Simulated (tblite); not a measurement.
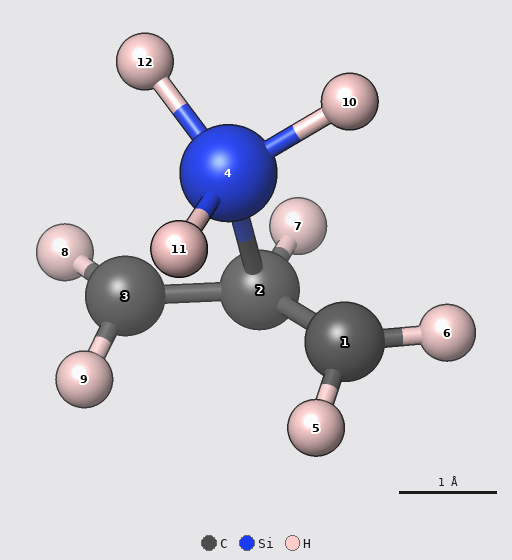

**Figure 1.** The input geometry (ball-and-stick view, seen at a tilt; atoms are numbered from 1 in the order of the input).

C₃H₈Si: relaxed scan

- system: C₃H₈Si
- method: GFN2-xTB relaxed scan under a harmonic restraint, gas phase (tblite 0.8.0)

## Input
```
{"job": {"xc": "GFN2-xTB", "basis": "xTB", "coordinate": [["d", [3, 2], 1], ["d", [3, 0], -1]], "kind": "drive"}, "charge": 0, "multiplicity": 1}
C      1.240665     0.220135    -0.608082
C      0.651445    -0.531257     0.414091
C     -0.175454     0.050284     1.381365
Si    -0.988430     0.080122    -0.698940
H      1.535142     1.235334    -0.396068
H      1.855006    -0.288904    -1.332493
H      0.662739    -1.610017     0.329932
H     -0.617768    -0.585536     2.129666
H      0.039186     1.054897     1.706461
H     -0.887520    -0.534618    -2.046004
H     -1.090662     1.521643    -0.688026
H     -2.220502    -0.607649    -0.231412
```

The first line tells a small driver script what to run in tblite; the rest is the geometry in Å.

Launched with:
```bash
OMP_NUM_THREADS=1 python <driver script> task.json out
```

## Log
```
point  coordinate     E/eV
  0      0.207     -330.24131
  1      0.405     -330.55105
  2      0.567     -330.87469
  3      0.705     -331.12338
  4      0.842     -331.31774
  5      0.980     -331.48015
  6      1.117     -331.57042
  7      1.257     -331.61153
```

## Results in brief

```json
{"quantity": "outcome", "value": "converged"}
{"quantity": "hardware", "value": "1 CPU thread, shared host"}
{"quantity": "wall time", "value": "1.2 s"}
{"quantity": "peak memory", "value": "0.19 GiB"}
```

Hardware: one thread of Arm Neoverse V1. The machine was shared with other jobs.
